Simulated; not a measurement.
Input file:

```
crystal:
  periodic: [false, false, false]
  atoms:
    - {symbol: N, position_ang: [-0.891349, 0.629033, 1.216841]}
    - {symbol: Si, position_ang: [0.027104, 0.060218, -0.135098]}
    - {symbol: O, position_ang: [1.543755, -0.091777, 0.427399]}
    - {symbol: O, position_ang: [-0.649648, -1.327170, -0.650891]}
    - {symbol: Cl, position_ang: [0.034508, 1.271469, -1.787080]}
    - {symbol: H, position_ang: [-1.437679, 1.476793, 1.067138]}
    - {symbol: H, position_ang: [2.262890, -0.069654, -0.205628]}
    - {symbol: H, position_ang: [-0.797481, -2.006012, 0.011418]}
basis:
  gaussian: {orbitals: def2-TZVPP}
magnetization: {spin_polarized: true, initial_magnetization: 1}
hamiltonian: {xc: pbe0, dispersion: d4}
output: {orbitals: {seedname: orbitals}}
```

Launched as:

```sh
dft run in.yaml --threads 4 --pin off --events-out ev --progress --plain --max-ram 10444MiB
```

Geometry: PBE0-D4/def2-TZVP.

Theory: UKS PBE0-D4/def2-TZVPP.

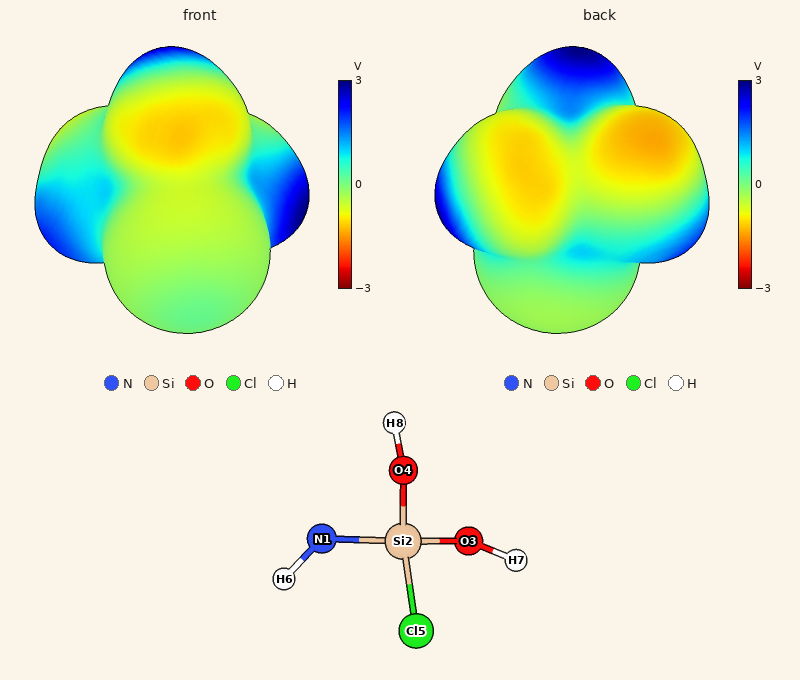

ClH3NO2Si (doublet). The electrostatic potential painted on the density surface at 0.002 e/bohr³, seen from the front and from behind; the colour scale runs from red (negative) to blue (positive). The bare structure is drawn below in the same view.

### Describe the electrostatic potential map.

The most negative region (about −1.4 V, or −32 kcal/mol for a unit charge) lies over N1, the most positive (about +2.9 V, or +67 kcal/mol for a unit charge) over H7 and H8. N1 is a likely acceptor of a hydrogen bond.

Timing: the PBE0-D4/def2-TZVPP single point behind this (8 atoms in its input) took 6.5 s of wall time on 4 threads of Arm Neoverse V1. The host was shared, and the program was a development build.
